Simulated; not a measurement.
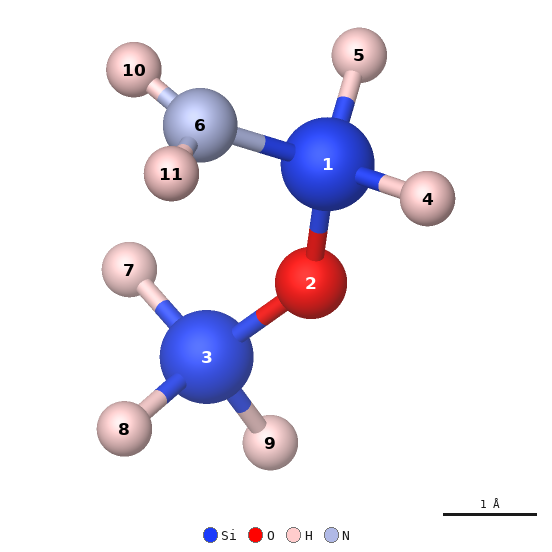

Orthographic view with a scale bar. The computed structure is the end point of a PBE0-D4/def2-TZVP optimisation.

Give an XYZ file in the frame of the picture: x to the right, y up, z towards the viewer, origin at the mean of the atomic positions.

```xyz
11
H7NOSi2
Si   0.93   0.75   0.55
O    0.75  -0.54  -0.46
Si  -0.38  -1.34  -1.32
H    2.01   0.38   1.49
H    1.27   1.93  -0.28
N   -0.45   1.17   1.45
H   -1.22  -0.39  -2.11
H   -1.27  -2.12  -0.42
H    0.31  -2.27  -2.25
H   -1.17   1.77   1.09
H   -0.76   0.65   2.25
```

Cost: the PBE0-D4/def2-TZVP relaxation behind this (11 atoms in its input) took 62 s of wall time on 8 threads of Arm Neoverse V1. The host was shared with other jobs. The program was a development build.
